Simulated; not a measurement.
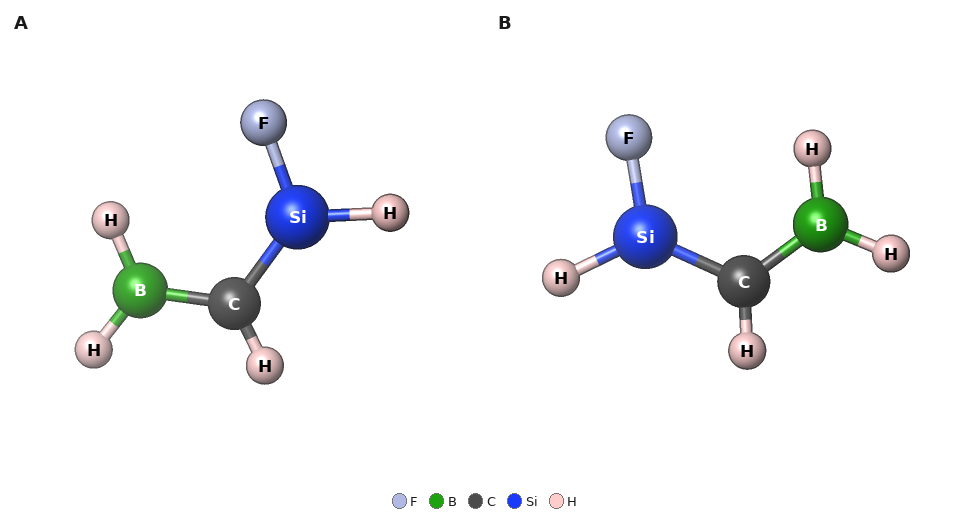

Depth is shown by fading: the farther an atom, the more it takes the colour of the background. The computed structure is the end point of a PBE0-D4/def2-TZVP optimisation. No frequency run is at hand to confirm it as a minimum.

How are A and B related: the same structure turned, mirror images, conformers, diastereomers or constitutional isomers?

Answer. They are the same structure, CH4BFSi, seen from two directions. With point group Cs it is achiral, so its mirror image would be the same too.

The PBE0-D4/def2-TZVP run behind this (8 atoms in its input) needed 21 s of wall time on 2 threads of Arm Neoverse V2. The host was shared, and the program was a development build.
